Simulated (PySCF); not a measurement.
# CHLuS2 (Lu(HCS2)2+): the cost of one run

Program: PySCF 2.14.0. Level of theory: BP86, Lu lcecp-1-SVP with ECP60, S def2-SVP, C def2-SVP, H def2-SVP; scalar-relativistic core potentials, no spin–orbit coupling. These are calculated values, not measurements.

3 further runs of the same task are left out: 2 for a known fault of the program, 1 that didn't finish.

## (1) Starting geometry

5 atoms, charge 2, spin multiplicity 1.

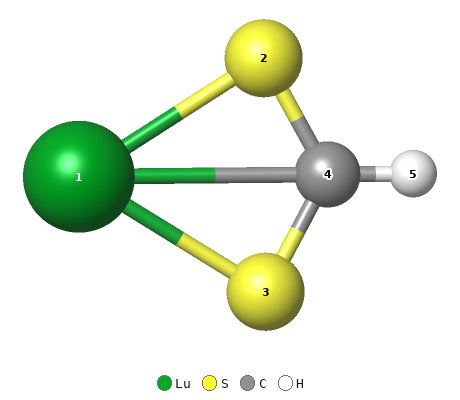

The starting geometry (lutetium green, sulfur yellow, carbon grey, hydrogen white); atoms are numbered from 1 in the order of the file.

Geometry (Å):

```xyz
5
charge 2, multiplicity 1
Lu    0.0000    0.0000    0.0000
S     1.4750    0.0000    2.3623
S    -1.4750    0.0000    2.3623
C     0.0000    0.0000    3.1623
H     0.0000    0.0000    4.2523
```

Formal oxidation states: Lu +3. Ligands: HCS2 is dithioformate. Each metal's 14 4f electrons lie in its core potential, so multiplicities, spins and levels count the valence alone.

## (2) SCF at the start, singlet

run.py (the lines that set the calculation)

```python
mol = gto.M(atom='''
Lu     0.00000     0.00000     0.00000
S      1.47500     0.00000     2.36230
S     -1.47500     0.00000     2.36230
C      0.00000     0.00000     3.16230
H      0.00000     0.00000     4.25230''',
    basis={'Lu': 'lcecp-1-SVP', 'S': 'def2-SVP', 'C': 'def2-SVP', 'H': 'def2-SVP'},
    ecp={'Lu': 'lcecp-1-SVP'},
    charge=2, spin=0)
mf = dft.RKS(mol, xc='B88,P86')
mf.grids.atom_grid = (50, 194)  # f atoms: unpruned, at least (60, 302)
mf = mf.density_fit()  # fitting sets: Lu AutoAux, S def2-universal-JKFIT, C def2-universal-JKFIT, H def2-universal-JKFIT
mf.conv_tol = 1e-08; mf.max_cycle = 55
mf.kernel(dm0)  # dm0: free metal ions and neutral atoms
```

Launch:

```console
$ OMP_NUM_THREADS=2 python run.py
```

What time and memory should one allow on 2 threads of Arm Neoverse V1, shared host?

About 4.2 s, with a peak of 0.46 GiB.
